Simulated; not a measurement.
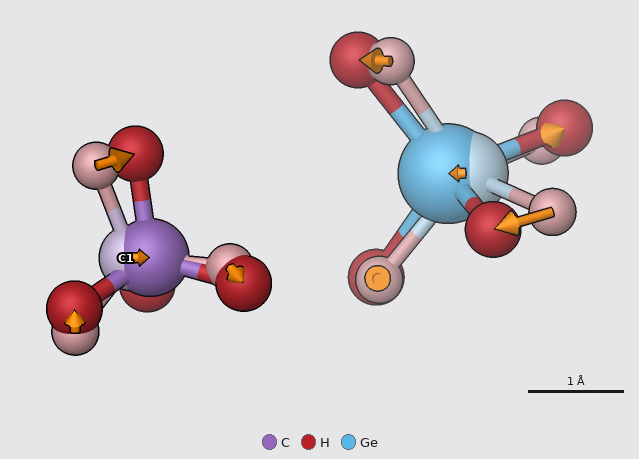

This is a relaxation of CH₈Ge (coarse preliminary run). The starting structure is drawn faded, the final one solid; orange arrows show the displacements, at their true length. The two geometries are superimposed by the best rigid fit.

Style: ball-and-stick. Shown at a tilt.

The calculation used RKS PBE-D4/def2-SVP. Set-up: force threshold 0.03 eV/Å; at most 250 steps.

Atoms of which element are displaced furthest, and by how much?

Hydrogen: up to 0.69 Å, against 0.19 Å for carbon.

Describe the change and its energy.

An H atom moves most after the best rigid fit: 0.69 Å. By element the largest moves are H 0.69 Å, C 0.19 Å, Ge 0.19 Å. Near-neighbour distances that change, for instance: Ge–H 1.484 → 1.548 Å, C–H 1.082 → 1.107 Å. The energy falls by 0.202 eV in 12 geometry steps. The largest force component goes from 1.1 to 0.018 eV/Å. The forces were under the threshold at step 3 (counted from 0), but the run went on from there. Cost: 7 s on 4 threads of Intel Xeon Platinum 8488C, on a shared host.

Limits of the set-up: the start holds two separate molecules, 2.9 Å apart at their closest, whose relative position is a soft coordinate.
